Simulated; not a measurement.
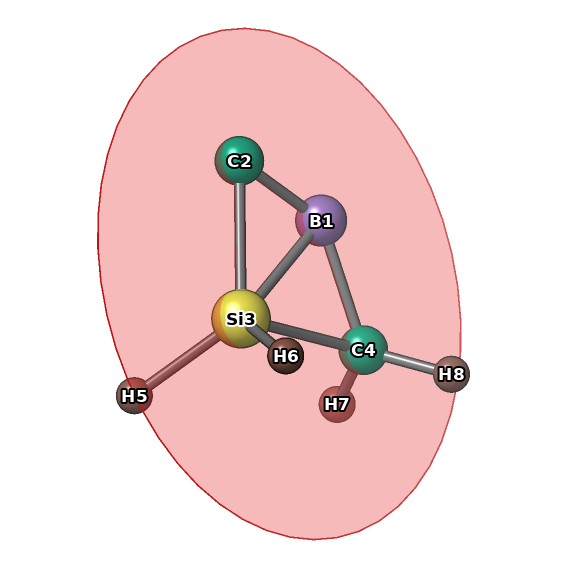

A disc through the centre of mass is drawn in. Distant atoms are faded towards the background colour. The species has charge −1 and is a spin singlet. Computed geometry: PBE0-D4/def2-TZVPD optimisation. No frequency run is at hand to confirm it as a minimum.

**Is the plane of the disc a mirror plane of the structure?**

Yes. The reflection leaves B1, C2, Si3, C4 in place and moves H5 ↔ H6; H7 ↔ H8. The point group is Cs.

The PBE0-D4/def2-TZVPD run behind this (8 atoms in its input) took 15 s of wall time on 2 threads of Intel Xeon 6975P-C. The host was shared, and the program was a development build.
